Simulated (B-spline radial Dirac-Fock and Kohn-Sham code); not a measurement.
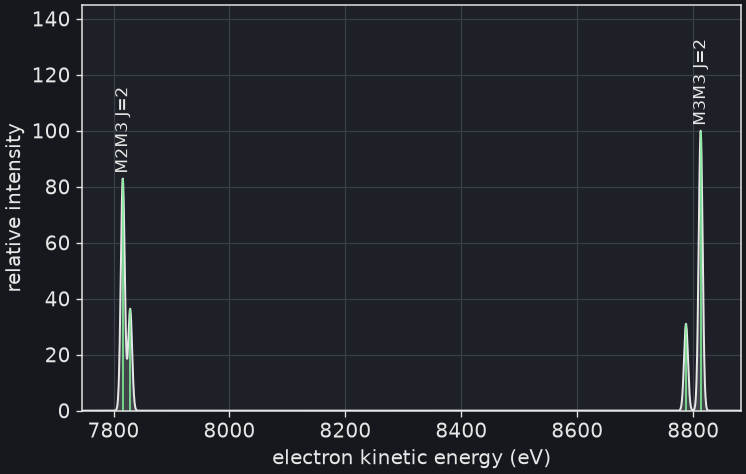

The Auger multiplet of an L3 hole with both final holes in M23, lines labelled by the leading pair of holes and J, broadened by 8.0 eV full width. Kinetic energies count from the vacuum level; very weak lines are left out. Lines are named by their largest jj component, which in light atoms can differ from the customary names. System: the plutonium atom ([Rn] 5f4 6d2 7s2), which is not the ground configuration. Method: Dirac–Fock ΔSCF energies in intermediate coupling of the two holes, Coulomb rates, valence shells as spectators (computed with a B-spline radial code).

> Which of the lines shown has the highest kinetic energy, and why?

L3-M3M3 J=2 at 8.813 keV: its two-hole final state is the least tightly bound of those shown, so the most energy is left to the electron.
